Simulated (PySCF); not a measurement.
# C₄H₄B₂F₄: runs on many settings, part 2 of 3

PySCF 2.14.0. Atoms count from 0. Earlier steps stand in the parts before.

## Step 4: Indirect couplings: CAM-B3LYP/ANO-RCC-VDZP

Job settings and geometry (Å):

```
{"job": {"kind": "j", "xc": "CAM-B3LYP", "basis": "ANO-RCC-VDZP", "scf": {"max_cycle": 54}}, "charge": 0, "multiplicity": 1}
C      1.439426     1.212646    -1.014408
C      0.850421     0.452612    -0.133279
C      0.810901    -0.269587     1.108242
C     -0.434461    -0.289068     0.168380
B     -1.633961     0.612552     0.585900
F     -2.852064     0.491553     0.104681
F     -1.501012     1.582803     1.472859
B     -0.657491    -1.585726    -0.665295
F     -1.791585    -1.900843    -1.252351
F      0.303538    -2.474953    -0.842337
H      2.443941     1.566920    -0.852694
H      0.953918     1.514078    -1.926731
H      0.705637     0.281493     2.031632
H      1.362114    -1.194952     1.193235
```

With the program's defaults for keys left out, this is: CAM-B3LYP/ANO-RCC-VDZP indirect spin-spin coupling, non-relativistic, gas phase.

The program printed:

```text
final grid: 135152 points
cycle   1  E = -603.9328269659  dE =  1.804e+00  |g| = 9.097e-01  |ddm| = 5.233e+00
cycle   2  E = -603.8697903482  dE =  6.304e-02  |g| = 1.174e+00  |ddm| = 1.245e+00
cycle   3  E = -604.0917665386  dE = -2.220e-01  |g| = 6.627e-02  |ddm| = 6.506e-01
cycle   4  E = -604.0925864121  dE = -8.199e-04  |g| = 3.689e-02  |ddm| = 9.073e-02
cycle   5  E = -604.0928985797  dE = -3.122e-04  |g| = 1.000e-02  |ddm| = 3.692e-02
cycle   6  E = -604.0929207749  dE = -2.220e-05  |g| = 3.220e-03  |ddm| = 1.105e-02
cycle   7  E = -604.0929231432  dE = -2.368e-06  |g| = 4.613e-04  |ddm| = 2.650e-03
cycle   8  E = -604.0929232110  dE = -6.780e-08  |g| = 2.573e-04  |ddm| = 9.281e-04
cycle   9  E = -604.0929232276  dE = -1.657e-08  |g| = 6.393e-05  |ddm| = 2.589e-04
cycle  10  E = -604.0929232286  dE = -1.036e-09  |g| = 2.865e-05  |ddm| = 7.973e-05
cycle  11  E = -604.0929232288  dE = -1.598e-10  |g| = 1.154e-05  |ddm| = 3.064e-05
converged SCF energy = -604.0929232288

Indirect spin-spin couplings (Hz)
  i      j    bonds     total        FC       PSO       DSO        SD
  0 C    4 B    3      2.722     2.481     0.102     0.012     0.126
  0 C    5 F    4      1.324     0.515     0.660    -0.142     0.291
  0 C    6 F    4      0.725     0.465     0.215    -0.059     0.103
  0 C    7 B    3      2.717     2.478     0.101     0.013     0.125
  0 C    8 F    4      1.315     0.511     0.659    -0.142     0.288
  0 C    9 F    4      0.699     0.450     0.213    -0.057     0.093
  0 C   10 H    1    129.688   128.640     0.412     0.636         -
  0 C   11 H    1    134.263   133.210     0.395     0.658         -
  0 C   12 H    3      4.293     4.443     0.172    -0.322         -
  0 C   13 H    3      4.291     4.441     0.172    -0.321         -
  1 C    4 B    2     -5.229    -5.102    -0.101     0.126    -0.151
  1 C    5 F    3      0.623     1.352     0.022    -0.139    -0.612
  1 C    6 F    3      0.819     0.750     0.128     0.121    -0.180
  1 C    7 B    2     -5.230    -5.104    -0.102     0.126    -0.150
  1 C    8 F    3      0.630     1.360     0.018    -0.140    -0.609
  1 C    9 F    3      0.831     0.768     0.116     0.122    -0.175
  1 C   10 H    2      2.263     3.929    -1.306    -0.360         -
  1 C   11 H    2     -4.826    -3.186    -1.275    -0.365         -
  1 C   12 H    2     -4.979    -4.744    -0.066    -0.169         -
  1 C   13 H    2     -4.989    -4.755    -0.066    -0.168         -
  2 C    4 B    2     -2.046    -1.998    -0.088     0.084    -0.043
  2 C    5 F    3      2.758     3.260    -0.404    -0.240     0.142
  2 C    6 F    3      4.684     5.280    -0.380     0.102    -0.318
  2 C    7 B    2     -2.041    -1.992    -0.089     0.083    -0.043
  2 C    8 F    3      2.745     3.255    -0.411    -0.239     0.140
  2 C    9 F    3      4.567     5.150    -0.367     0.101    -0.318
  2 C   10 H    3      4.253     4.373     0.058    -0.178         -
  2 C   11 H    3     10.023    10.295     0.189    -0.461         -
  2 C   12 H    1    134.713   133.263     0.500     0.949         -
  2 C   13 H    1    134.661   133.211     0.501     0.949         -
  3 C    4 B    1    184.558   185.693    -1.840     0.487     0.220
  3 C    5 F    2     49.863    54.758    -5.502     0.118     0.489
  3 C    6 F    2     33.155    38.905    -6.303     0.099     0.454
  3 C    7 B    1    184.568   185.703    -1.841     0.487     0.219
  3 C    8 F    2     49.874    54.768    -5.501     0.118     0.489
  3 C    9 F    2     33.095    38.845    -6.304     0.099     0.455
  3 C   10 H    3      9.875    10.199     0.056    -0.380         -
  3 C   11 H    3      5.581     5.701    -0.114    -0.006         -
  3 C   12 H    2     -1.668    -2.012     0.397    -0.053         -
  3 C   13 H    2     -1.663    -2.006     0.397    -0.054         -
  4 B    5 F    1    257.062   311.789   -56.057     1.170     0.161
  4 B    6 F    1    282.033   334.985   -54.362     1.177     0.233
  4 B    7 B    2    -18.019   -18.037    -0.130     0.183    -0.035
  4 B    8 F    3     -1.878    -1.398    -0.612     0.210    -0.078
  4 B    9 F    3     13.413    12.939     0.582    -0.163     0.054
  4 B   10 H    4     -2.031    -2.012     0.192    -0.221     0.010
  4 B   11 H    4     -1.592    -1.697    -0.076     0.158     0.023
  4 B   12 H    3      4.611     4.611    -0.348     0.347     0.001
  4 B   13 H    3      3.512     3.552     0.255    -0.275    -0.020
  5 F    6 F    2    -11.406   213.357  -229.787    -0.686     5.709
  5 F    7 B    3     -1.897    -1.417    -0.612     0.210    -0.078
  5 F    8 F    4     17.989    19.290    -2.800     0.703     0.795
  5 F    9 F    4      0.200     1.053     0.164    -0.804    -0.213
  5 F   10 H    5      0.757     0.620     1.004    -0.936     0.069
  5 F   11 H    5      1.037     0.545     0.448    -0.089     0.134
  5 F   12 H    4     -0.420     0.381     0.189    -0.916    -0.073
  5 F   13 H    4      1.183     1.348     1.092    -1.140    -0.117
  6 F    7 B    3     13.408    12.935     0.584    -0.162     0.052
  6 F    8 F    4      0.194     1.040     0.170    -0.803    -0.213
  6 F    9 F    4     16.946    12.146     4.417    -0.879     1.261
  6 F   10 H    5     -0.187    -0.051     0.467    -0.532    -0.071
  6 F   12 H    4      0.656     0.947    -1.325     1.337    -0.303
  6 F   13 H    4      0.400     0.632     0.890    -1.080    -0.042
  7 B    8 F    1    256.905   311.626   -56.051     1.170     0.161
  7 B    9 F    1    282.031   334.980   -54.359     1.177     0.232
  7 B   10 H    4     -2.036    -2.017     0.192    -0.221     0.010
  7 B   11 H    4     -1.592    -1.697    -0.077     0.159     0.023
  7 B   12 H    3      3.521     3.561     0.255    -0.275    -0.020
  7 B   13 H    3      4.607     4.606    -0.347     0.346     0.001
  8 F    9 F    2    -11.120   213.687  -229.858    -0.685     5.736
  8 F   10 H    5      0.759     0.623     1.004    -0.937     0.069
  8 F   11 H    5      1.044     0.551     0.450    -0.090     0.134
  8 F   12 H    4      1.165     1.331     1.089    -1.139    -0.117
  8 F   13 H    4     -0.409     0.386     0.191    -0.914    -0.072
  9 F   10 H    5     -0.190    -0.052     0.465    -0.531    -0.072
  9 F   12 H    4      0.380     0.611     0.893    -1.082    -0.043
  9 F   13 H    4      0.620     0.905    -1.314     1.329    -0.300
 10 H   11 H    2     -7.408    -6.785     2.865    -3.489         -
 10 H   12 H    4     -3.137    -2.979     0.487    -0.645         -
 10 H   13 H    4     -3.130    -2.972     0.486    -0.644         -
 11 H   12 H    4     -4.029    -3.584     1.146    -1.591         -
 11 H   13 H    4     -4.027    -3.582     1.145    -1.590         -
 12 H   13 H    2    -13.895   -13.445     2.197    -2.646         -
```

Wall time 76 s (1 thread of Arm Neoverse V1, shared host); peak memory 0.92 GiB.

The cap on cycles was not reached: the SCF converged in 11 cycles.

The basis is not made for couplings: without tight functions at the nuclei these values are rough.

Beyond four bonds or across contacts, the largest of 1 Hz or more: F8–H11 1.0 Hz, F5–H11 1.0 Hz.

Couplings of 1 Hz or more over one to four bonds, nine at most for each number, with means over like pairs (isotopes 11B, 13C, 19F, 1H):

```tsv
pair	bonds	J (Hz)	Fermi contact (Hz)	dihedral (°)
B4–F5	1	269.5	323.3	–
C3–B4	1	184.6	185.7	–
C2–H12	1	134.7	133.2	–
C0–H11	1	134.3	133.2	–
C0–H10	1	129.7	128.6	–
C3–F5	2	41.5	46.8	–
B4–B7	2	-18.0	-18.0	–
H12–H13	2	-13.9	-13.4	–
F5–F6	2	-11.3	213.5	–
H10–H11	2	-7.4	-6.8	–
C1–B4	2	-5.2	-5.1	–
C1–H12	2	-5.0	-4.7	–
C1–H11	2	-4.8	-3.2	–
C1–H10	2	2.3	3.9	–
C2–H11	3	10.0	10.3	180
C3–H10	3	9.9	10.2	-180
B4–F8	3	5.8	5.8	–
C3–H11	3	5.6	5.7	0
B4–H12	3	4.6	4.6	7
C0–H12	3	4.3	4.4	75
C2–H10	3	4.3	4.4	0
C2–F5	3	3.7	4.2	–
B4–H13	3	3.5	3.6	147
F5–F8	4	8.8	8.4	–
H11–H12	4	-4.0	-3.6	–
H10–H12	4	-3.1	-3.0	–
B4–H10	4	-2.0	-2.0	–
B4–H11	4	-1.6	-1.7	–
C0–F5	4	1.0	0.5	–
```

Where two rows join the same classes of atoms, they are different kinds of pair (such as cis and trans), each a mean over its own pairs alone.

Means hide unlike values in this fixed geometry: B4–F8 from -1.9 to 13.4 Hz; F5–F8 from 0.2 to 18.0 Hz. They hold only if the pairs exchange fast.

The spin-dipole term was solved for some atoms only; pairs without it lack that part.

The response was solved for the nuclei of B, F, H alone, so couplings that need other nuclei can be missing.

Quadrupole couplings from the field gradients of the same density:

```tsv
atom	isotope	eQq/h (MHz)	η
B4	11B	3.226	0.69
B7	11B	3.226	0.69
```

Joined with the shifts from before (PBE0/pcSseg-1, unscaled), the couplings predict the line list below for 500 MHz. Couplings to quadrupolar nuclei are left out.

¹H NMR δ 5.93 (dt, J = 7.4, 3.1 Hz, 1H), 5.75 (dt, J = 7.4, 4.0 Hz, 1H), 2.02 (dd, J = 4.0, 3.1 Hz, 2H). The letters are first-order; like nuclei with unlike couplings give more lines.

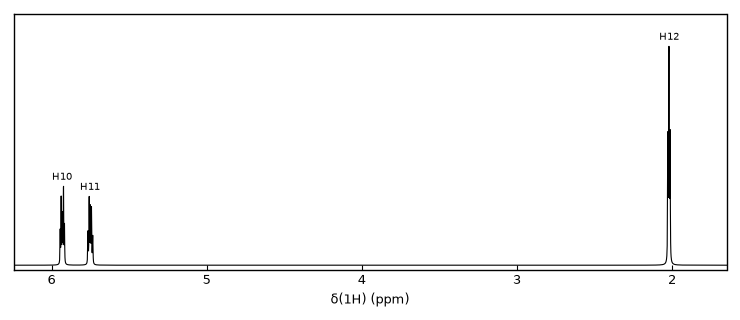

Simulated proton spectrum at 500 MHz, by exact diagonalisation of each spin system; lines 1.2 Hz wide, exchangeable protons uncoupled.

## Step 5: Nuclear shieldings: B97-2/ANO-RCC-VDZP

The job, as its differences from that of step 4:

```diff
@@ -1,2 +1,2 @@
-{"job": {"kind": "j", "xc": "CAM-B3LYP", "basis": "ANO-RCC-VDZP", "scf": {"max_cycle": 54}}, "charge": 0, "multiplicity": 1}
+{"job": {"kind": "nmr", "xc": "B97-2", "basis": "ANO-RCC-VDZP", "pop": true}, "charge": 0, "multiplicity": 1}
 C      1.439426     1.212646    -1.014408
```

Method: GIAO B97-2/ANO-RCC-VDZP NMR shielding, non-relativistic, gas phase.

The program printed:

```text
coarse grid: 13344 points
cycle   1  E = -603.9550055198  dE =  1.548e+00  |g| = 9.256e-01  |ddm| = 5.208e+00
cycle   2  E = -603.7730287502  dE =  1.820e-01  |g| = 1.415e+00  |ddm| = 1.370e+00
cycle   3  E = -604.1086476198  dE = -3.356e-01  |g| = 1.080e-01  |ddm| = 8.499e-01
cycle   4  E = -604.1112564654  dE = -2.609e-03  |g| = 4.286e-02  |ddm| = 1.496e-01
cycle   5  E = -604.1116426837  dE = -3.862e-04  |g| = 1.756e-02  |ddm| = 5.134e-02
cycle   6  E = -604.1117154597  dE = -7.278e-05  |g| = 3.500e-03  |ddm| = 1.864e-02
cycle   7  E = -604.1117184575  dE = -2.998e-06  |g| = 7.056e-04  |ddm| = 3.577e-03
final grid: 135152 points
cycle   8  E = -604.1030820189  dE = -5.697e-05  |g| = 1.661e-02  |ddm| = 4.406e-02
cycle   9  E = -604.1030337003  dE =  4.832e-05  |g| = 2.377e-02  |ddm| = 2.244e-02
cycle  10  E = -604.1031274307  dE = -9.373e-05  |g| = 1.374e-03  |ddm| = 1.354e-02
cycle  11  E = -604.1031278750  dE = -4.443e-07  |g| = 4.477e-04  |ddm| = 1.862e-03
cycle  12  E = -604.1031279219  dE = -4.694e-08  |g| = 1.299e-04  |ddm| = 5.093e-04
cycle  13  E = -604.1031279255  dE = -3.585e-09  |g| = 5.164e-05  |ddm| = 1.628e-04
cycle  14  E = -604.1031279262  dE = -6.457e-10  |g| = 5.111e-06  |ddm| = 4.774e-05
converged SCF energy = -604.1031279262

GIAO shielding tensors (ppm)
atom      isotropic    diamagn.    paramagn.     s11        s22        s33       span
  0 C       88.372     253.764    -165.392     -3.606     91.912    176.810    180.416
  1 C       55.333     242.787    -187.454    -26.140     20.774    171.364    197.504
  2 C      174.243     247.900     -73.657    151.355    170.926    200.447     49.092
  3 C      187.840     246.307     -58.467    146.180    175.758    241.583     95.404
  4 B       79.489     200.028    -120.539     54.750     84.380     99.337     44.587
  5 F      270.863     466.641    -195.779    108.668    308.121    395.799    287.131
  6 F      290.242     468.008    -177.767    145.898    322.603    402.224    256.327
  7 B       79.479     200.022    -120.543     54.714     84.382     99.342     44.628
  8 F      270.787     466.643    -195.856    108.568    308.084    395.708    287.140
  9 F      290.280     468.005    -177.725    146.013    322.614    402.213    256.200
 10 H       25.841      31.601      -5.760     23.187     24.122     30.214      7.027
 11 H       26.083      33.804      -7.721     23.243     24.161     30.843      7.600
 12 H       29.758      31.532      -1.775     24.243     27.322     37.709     13.467
 13 H       29.763      31.530      -1.766     24.256     27.313     37.721     13.466
```

Run time: 44 s. Hardware: 1 thread of Arm Neoverse V1, shared host; peak memory 0.81 GiB.

This run: δ C1 134.2, C0 101.2, C2 15.3, C3 1.7, H10 6.03, H11 5.79 ppm.

(Continued in part 3 of 3.)
